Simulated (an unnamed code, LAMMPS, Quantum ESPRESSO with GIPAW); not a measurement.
# What 29Si NMR sees in a model fluorine-bearing aluminosilicate glass

The model is a fluorine-bearing aluminosilicate glass of 36 atoms, Si3Al6Na6F6O15, relaxed by DFT.

```
Si Al Na F O
1.0
     7.87782   -0.19399    0.04596
    -0.19399    7.77118   -0.23400
     0.04596   -0.23400    7.93103
Si Al Na F O
3 6 6 6 15
Direct
  0.43881 0.85993 0.92118
  0.32433 0.24368 0.35240
  0.82207 0.45705 0.08280
  0.65526 0.35069 0.73510
  0.28646 0.17583 0.74390
  0.58500 0.52250 0.39989
  0.04320 0.14825 0.04477
  0.10146 0.77182 0.13153
  0.67990 0.08717 0.18658
  0.56251 0.00134 0.53595
  0.99316 0.97386 0.52908
  0.27598 0.70744 0.55111
  0.99351 0.44213 0.66817
  0.82091 0.77815 0.85319
  0.36407 0.46414 0.05043
  0.53089 0.70733 0.80692
  0.78460 0.99285 0.34337
  0.74115 0.14563 0.70708
  0.02265 0.72740 0.66391
  0.14917 0.82286 0.33990
  0.54890 0.73600 0.45769
  0.84171 0.24524 0.11662
  0.24268 0.16207 0.52293
  0.36648 0.45117 0.39095
  0.71095 0.43848 0.54598
  0.44706 0.32683 0.79912
  0.20067 0.21657 0.19125
  0.30284 0.75467 0.03354
  0.35931 0.96666 0.77445
  0.50843 0.16170 0.30721
  0.78573 0.46893 0.88342
  0.99741 0.56654 0.12481
  0.59787 0.95561 0.01933
  0.98696 0.93015 0.04864
  0.65761 0.51507 0.19057
  0.09947 0.22415 0.84888
```

Atoms are numbered through the whole cell, in this order.

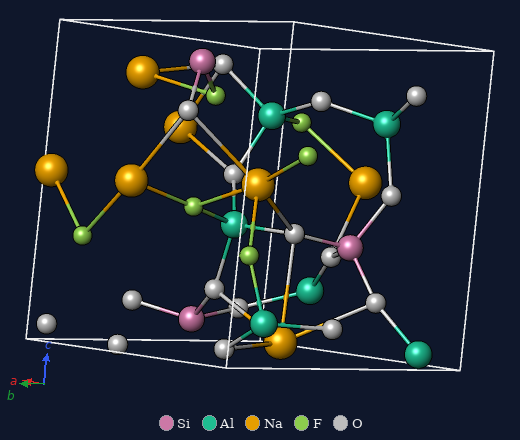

The relaxed model (silicon pink, aluminium teal, sodium orange, fluorine green, oxygen light grey). Bonds to atoms that aren't drawn are left out. Some periodic images of atoms are drawn too.

```csv
atom,surroundings,further,mean bond (Å),bridge angle (°)
Si1,Q3,FO3; next 3 Al,1.620,144
Si2,Q4,O4; next 4 Al,1.634,145
Si3,Q4,O4; next 5 Al (an anion bridges three),1.637,140
```

Q: Estimate the NMR parameters of these atoms (PBEsol; GIPAW shieldings, PAW field gradients).

σ_iso holds no macroscopic shape term. These nuclei have spin ½ and no quadrupolar coupling.

```csv
atom,σ_iso (ppm),span (ppm)
Si1,407.7,80.6
Si2,405.7,37.2
Si3,403.7,66.0
```

The mean 29Si shift (read from the shieldings) (their first shells also differ in F and O) doesn't fall clearly at every step from Q3 to Q4 here (+3.0 ppm per bridge), as the usual order would have it. A cell this small, quenched at 50 K/ps, samples local units but gives no reliable shares of them. The response used a single k-point, (¼, ¼, ¼). In tests on three oxide cells of about 25 atoms that left errors of 1 to 3.5 ppm on Si and Al, under 1 ppm on B, Li and H and 5 to 12 ppm on O (r.m.s., against a shifted 2×2×2 mesh); other nuclei were not tested. Spans missed by up to 10 ppm on Si and Al and by tens of ppm on O, so none are given for anions.

(Drawn from a calculation with the unnamed code and Quantum ESPRESSO with GIPAW.)

Wall times in the study that this comes from, which may hold more runs than are used here (PBEsol, Na2Al2SiO5F2, 36 atoms), on shared hosts:

| program | run | k-mesh | cutoff | hardware | wall time |
| --- | --- | --- | --- | --- | --- |
| unnamed code | SCF and fields at the nuclei | 2×2×2 | 420 eV | 4 threads of Arm Neoverse V1 | 21 s |

Each time is that of one step. Some steps read the files of earlier runs, which need not all be listed here.

[Logs are printed without paths, hosts, clocks, repeated set-up lines and the standing remarks that a program may print on its own settings, such as how far it seeks lower states.]

[Hosts, paths, dates, database ids (printed as entryN), source tags and the programs' standing remarks are cut or masked in the printed files.]

[Where a shifted k mesh is named, it is that of the shielding runs; field gradients and relaxations by the unnamed code can have run on the unshifted mesh.]

[This study's Quantum ESPRESSO runs used a patched development version (8.0dev).]
